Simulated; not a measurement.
# Atoms in CuF

CuF, orthorhombic, space group Cmcm (No. 63), with a = 2.807 Å, b = 4.879 Å and c = 6.923 Å. Cell and atoms were relaxed with PBEsol.

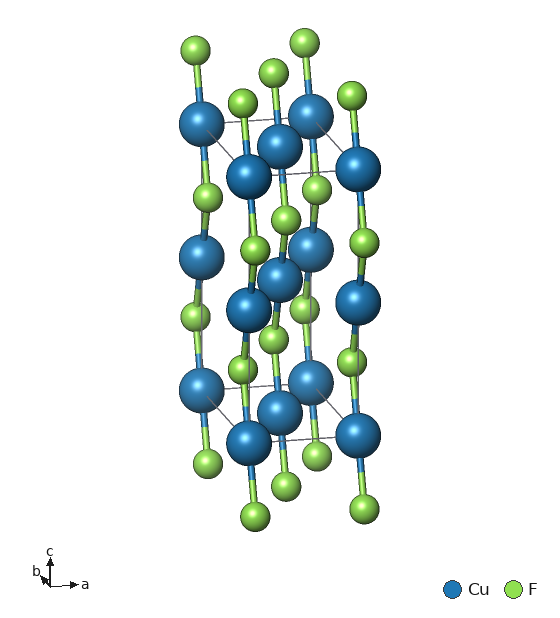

The frame is the conventional cell. Atoms beyond the cell are drawn where they complete the neighbours of those inside.

Each Cu has two F neighbours, 1.84 Å away, in a straight line. Each F is bound to two Cu. The bonds drawn link the atoms into chains.

With 4 formula units in a cell of 94.8 Å³ the density is 5.78 g/cm³. The structure was constructed for the calculation and doesn't come from an experiment.

Measured cost: 64 s on 4 threads of Arm Neoverse V2, shared host (cell relaxation, PBEsol, CuF, 4 atoms, k-mesh 15×15×8, cutoff 420 eV).
